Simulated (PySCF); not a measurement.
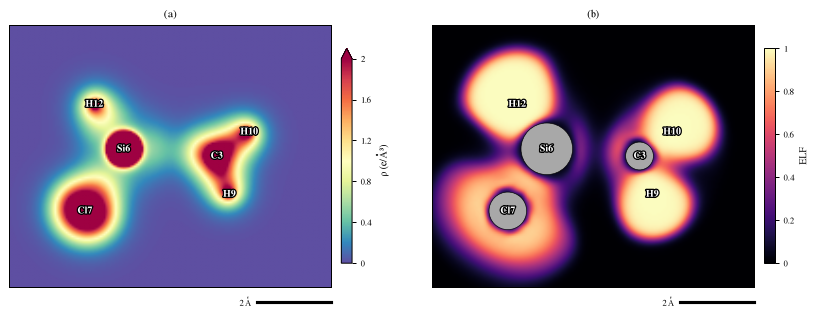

Figure. C3H5ClF2Si. (a) total electron density; (b) ELF on the plane of atoms H9, C3 and H10. Grey discs cover the atomic cores in the ELF map.

Geometry: GFN2-xTB.

All numbers below come from PySCF, PBE0/pcSseg-1, SCF density, gas phase, non-relativistic.

```xyz
12

F     0.0580   -2.0919   -0.9749
C    -0.1047   -1.1903    0.0595
C    -1.0804   -0.0554   -0.2981
C    -0.2527    1.1563    0.1646
F    -0.2092    2.1620   -0.7822
Si    1.3430    0.0675    0.3773
Cl    2.6976    0.2200   -1.0653
H    -0.4359   -1.7866    0.9141
H    -1.2127   -0.0152   -1.3790
H    -2.0578   -0.1384    0.1722
H    -0.6525    1.6262    1.0670
H     1.9085    0.0452    1.7189
```

Q: Read the bonding off the picture.

A:
- The section cuts through C, Si, Cl and H sites.
- Si–Cl (1.98 Å): ρ at the midpoint is about 1 e/Å³; the ELF peaks at about 0.90 between the atoms, as expected for a shared but strongly polarised pair.
- C–H (1.09 Å): the density is about 2 e/Å³ at the midpoint; the ELF climbs to about 1 towards the hydrogen, as it does in any bond to H (a covalent bond by its length).
- Si–H (1.46 Å): the density is about 0.83 e/Å³ at the midpoint; the ELF climbs to about 1 towards the hydrogen.
- The ELF also peaks beside Cl7, away from the bonds: lone-pair regions.

Run time: the PBE0/pcSseg-1 NMR shielding run behind this (12 atoms in its input) needed 24 s of wall time on one thread of Arm Neoverse V2, with a peak memory of 0.73 GiB. The host was shared with other jobs, which can slow a run.
